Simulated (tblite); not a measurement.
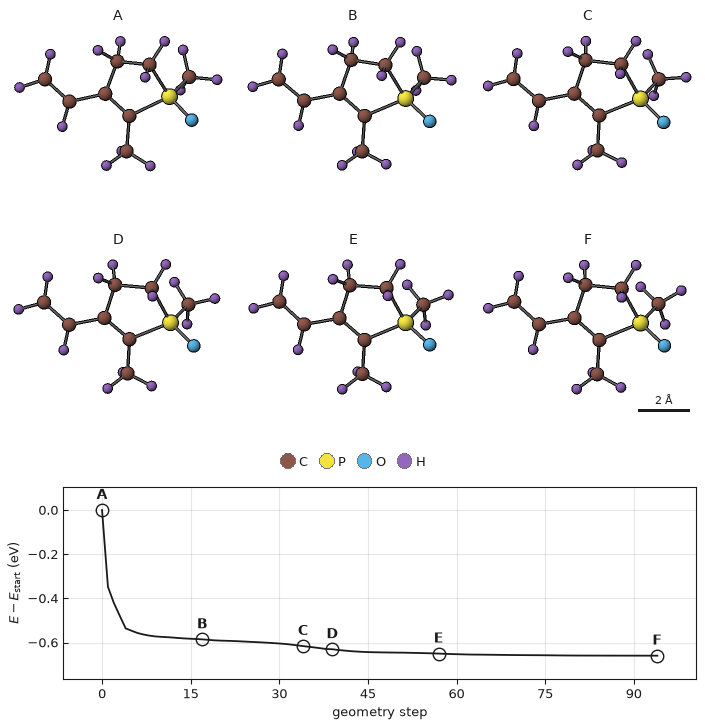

Frames of a relaxation of C$_{8}$H$_{13}$OP, marked on the history of the run. The picture is a ball-and-stick view, seen from a free direction.

All numbers below come from GFN2-xTB geometry optimisation, gas phase in tblite 0.8.0. 

What happens along the run?

Answer. An H atom moves most after the best rigid fit: 0.84 Å. Largest moves by element: H 0.84 Å, C 0.22 Å, O 0.13 Å, P 0.12 Å. Among the contacts that change: C–C 1.453 → 1.513 Å, C–H 1.136 → 1.089 Å, C–P 1.792 → 1.836 Å, C–C 1.497 → 1.528 Å. Bond angles that change, for instance: P–C–C 96.8° → 105.5°, H–C–H 116.4° → 108.2°, C–P–O 111.9° → 117.8°. Groups turn about C–P by about 40°. Over 94 geometry steps the energy falls by 0.660 eV. From step 0 to 17: the O atom moves most (0.14 Å), energy −0.586 eV. From step 17 to 34: an H atom moves most (0.26 Å), energy −0.030 eV. From step 34 to 39: an H atom moves most (0.25 Å), energy −0.014 eV. From step 39 to 57: H atoms move most (0.17 Å), energy −0.020 eV. From step 57 to 94: an H atom moves most (0.20 Å), energy −0.009 eV.
